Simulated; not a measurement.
**Br$_{2}$F$_{2}$Ga$_{2}$H$_{2}$: density, localisation and related maps**

```tsv
atom	x (Å)	y (Å)	z (Å)
Br	3.6168	2.8279	-0.3825
Br	-1.8196	-0.3024	0.0906
F	0.5604	1.6844	-1.2457
F	1.2389	0.8376	0.9479
Ga	-0.4793	1.5128	0.3752
Ga	2.2791	1.0115	-0.6722
H	-0.7983	2.8850	1.0022
H	2.6006	-0.3592	-1.3014
```

Geometry: PBE0-D4/def2-SVP.

These are results of an electronic-structure code, isolated molecule in a Gaussian basis; Kohn-Sham density functional theory, functional PBE0, not measurements.

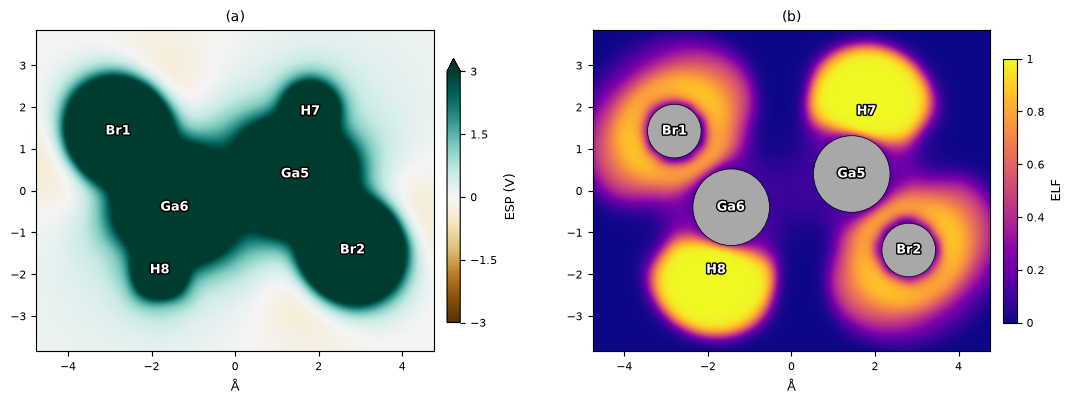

Figure 1. (a) electrostatic potential; (b) ELF on the plane of atoms Br1, Ga6 and H8. Grey discs cover the atomic cores in the ELF map.

### Read the bonding off the picture.

Atoms in the plane: Br, Ga and H. Ga–Br (2.27 Å): the ELF peaks at about 0.75 in the valence shell of Br, 1.0 Å from its nucleus, and is about 0.65 at the midpoint. Ga–H (1.54 Å): the ELF climbs to about 1 towards the hydrogen. The ELF also peaks beside Br2 and Br1, away from the bonds: lone-pair regions. In this plane, outside the dense part of the molecule, the potential is most negative (−0.3 V) near Br1 and Br2.

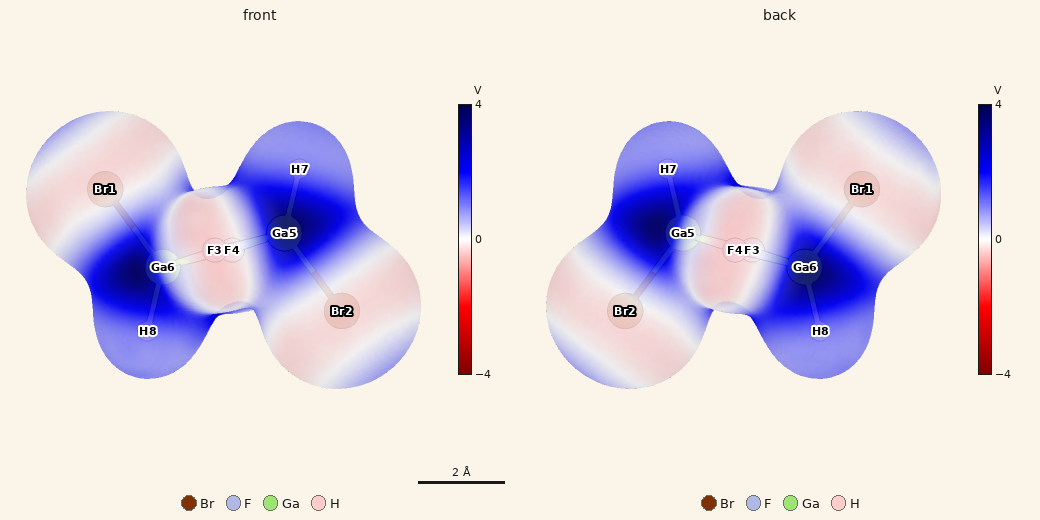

Figure 2. The electrostatic potential painted on the density surface at 0.004 e/bohr³, seen from the front and from behind; the colour scale runs from red (negative) to blue (positive).

### Where is the surface potential most negative and most positive?

The most negative region (about −0.4 V) lies over F3 and F4, the most positive (about +3.7 V) over Ga5 and Ga6. Br1 shows a σ-hole: about +0.7 V at the tip opposite its bond, against about −0.2 V on its flanks. Br2 shows a σ-hole: about +0.7 V at the tip opposite its bond, against about −0.2 V on its flanks.

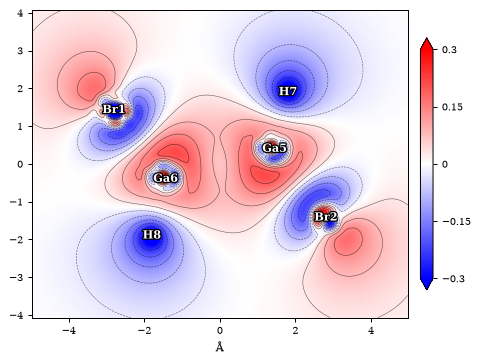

Figure 3. One frontier orbital on the plane of atoms Br1, Ga6 and H8 (values in Å⁻³ᐟ²; the overall sign is arbitrary).

### Which orbital is it: HOMO or LUMO?

The LUMO, at −1.06 eV. It lies mainly on Ga6 (about 20 %), Ga5 (about 20 %), Br1 (about 15 %), Br2 (about 15 %), H7 (about 10 %) and H8 (about 10 %); it is gerade (even under inversion).

Run time: the run behind this (8 atoms in its input) took 22 s (wall time) on 2 threads of Arm Neoverse V1. The command was `dft run input.yaml --threads 2 --pin off --max-ram 6090MiB --events-out events.jsonl --progress --plain --runs-dir runs`. The host was shared, so the time is rough. The program was a development build.
